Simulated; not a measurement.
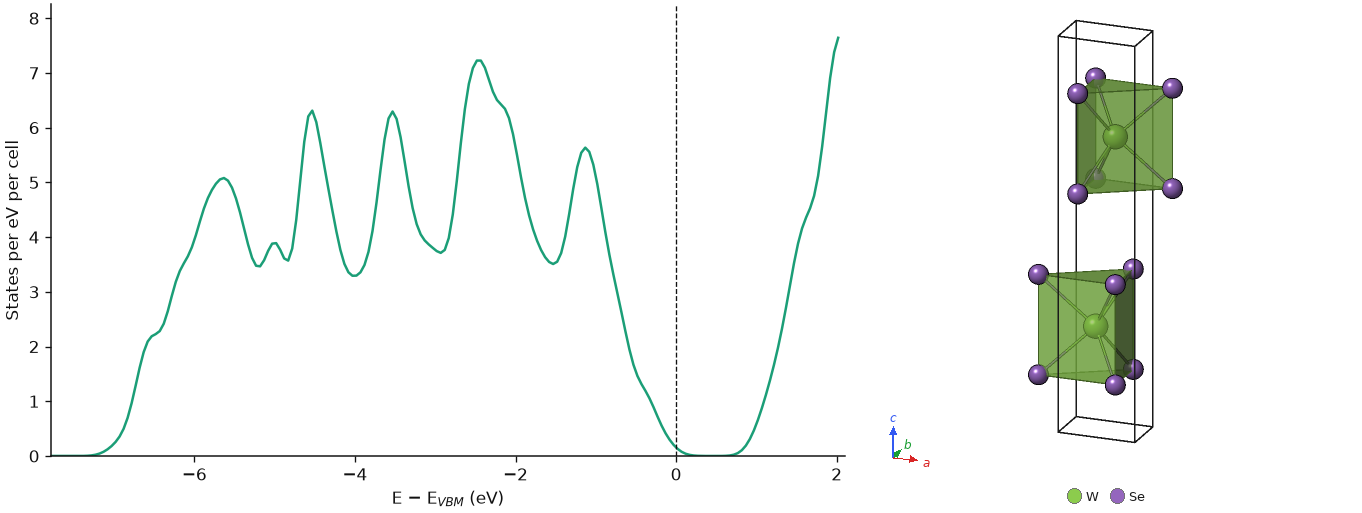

Density of states of WSe2, space group P6_3/mmc, 6 atoms in the cell, 2H bulk host type, beside the structure. Level of theory: DFT, PBE with spin-orbit coupling, plane waves, PAW, 12×12×2 k mesh, 420 eV cutoff, Fermi-Dirac smearing of 0.02 eV. Energies are counted from the top of the valence band. The curve is built from the levels of the k mesh with Gaussians 0.3 eV wide, which also blur the band edges.

There is a gap; over the k points computed it is 0.97 eV (indirect; the smallest direct gap is 1.28 eV). The upper group of valence states starts about 7.1 eV under the valence-band top, with a gap beneath it; it holds about 28 electrons a cell.

Cost: the run behind this (6 atoms in its input) needed 16 s (wall time) on one NVIDIA H100 GPU, with 2 threads of AMD EPYC 7R13 (Zen 3). The machine was shared with other jobs. The program was a development build.
